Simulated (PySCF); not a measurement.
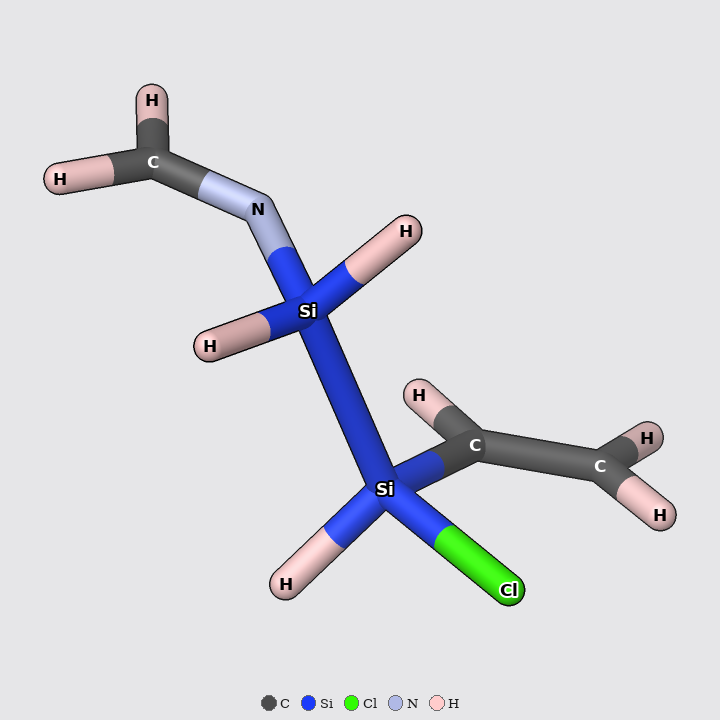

The geometry was computed by an optimisation with GFN2-xTB. No frequency run is at hand to confirm it as a minimum. Properties computed with B3LYP/pcJ-1, gas phase (PySCF 2.14.0).

**What is the dipole moment?**

2.64 D.

The geometry is semi-empirical. Around Si such bond lengths and angles can be off by a tenth of an ångström or more and by several degrees, and values that hang on the shape move with them.

Cost: the B3LYP/pcJ-1 indirect spin-spin coupling run behind this (15 atoms in its input) took 96 s on one thread of Arm Neoverse V2, with a peak memory of 1.2 GiB. The host was shared with other jobs, which can slow a run.
